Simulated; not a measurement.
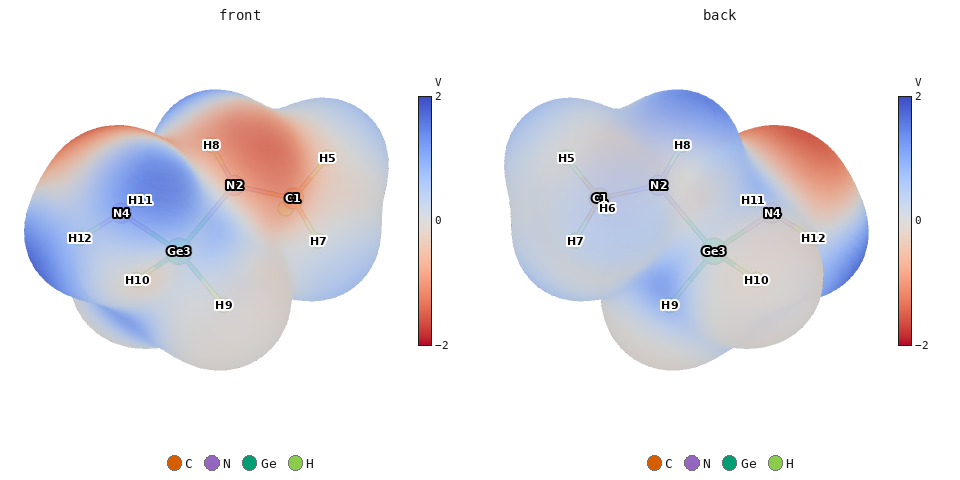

Figure 1: CH₈GeN₂ (SMILES C[NH][GeH2][NH2]). The molecular electrostatic potential painted on the density surface at 0.002 e/bohr³, seen from the front and from behind; red is negative and blue positive.

Geometry: PBE0-D4/def2-TZVP.

These are results of RKS PBE0-D4/def2-TZVPP, not measurements.

Input

```
crystal:
  periodic: [false, false, false]
  atoms:
    - {symbol: C, position_ang: [-0.506481, 1.855573, 0.406315]}
    - {symbol: N, position_ang: [-0.490807, 0.415753, 0.551066]}
    - {symbol: Ge, position_ang: [0.425555, -0.630749, -0.635449]}
    - {symbol: N, position_ang: [0.384555, -2.298388, 0.121644]}
    - {symbol: H, position_ang: [-0.828858, 2.330102, 1.338333]}
    - {symbol: H, position_ang: [-1.154202, 2.229482, -0.399947]}
    - {symbol: H, position_ang: [0.506459, 2.213939, 0.202025]}
    - {symbol: H, position_ang: [-1.394537, 0.037815, 0.796772]}
    - {symbol: H, position_ang: [1.809244, 0.048081, -0.772036]}
    - {symbol: H, position_ang: [-0.206549, -0.804210, -2.038698]}
    - {symbol: H, position_ang: [0.926407, -2.393681, 0.968727]}
    - {symbol: H, position_ang: [0.606216, -3.058715, -0.504552]}
basis:
  gaussian: {orbitals: def2-TZVPP}
hamiltonian: {xc: pbe0, dispersion: d4}
output: {orbitals: {seedname: orbitals}}
```

Run with:

```sh
dft run in.yaml --threads 4 --pin off --events-out ev --progress --plain --max-ram 10444MiB
```

**Describe the electrostatic potential map.**

The most negative region (about −1.5 V) lies over N4, the most positive (about +1.6 V) over H11 and H12. N4 is a likely acceptor of a hydrogen bond.

Timing: the PBE0-D4/def2-TZVPP single point behind this (12 atoms in its input) took 1.6 s of wall time on 4 threads of Intel Xeon 6975P-C. The host was shared with other jobs. The program was a development build.
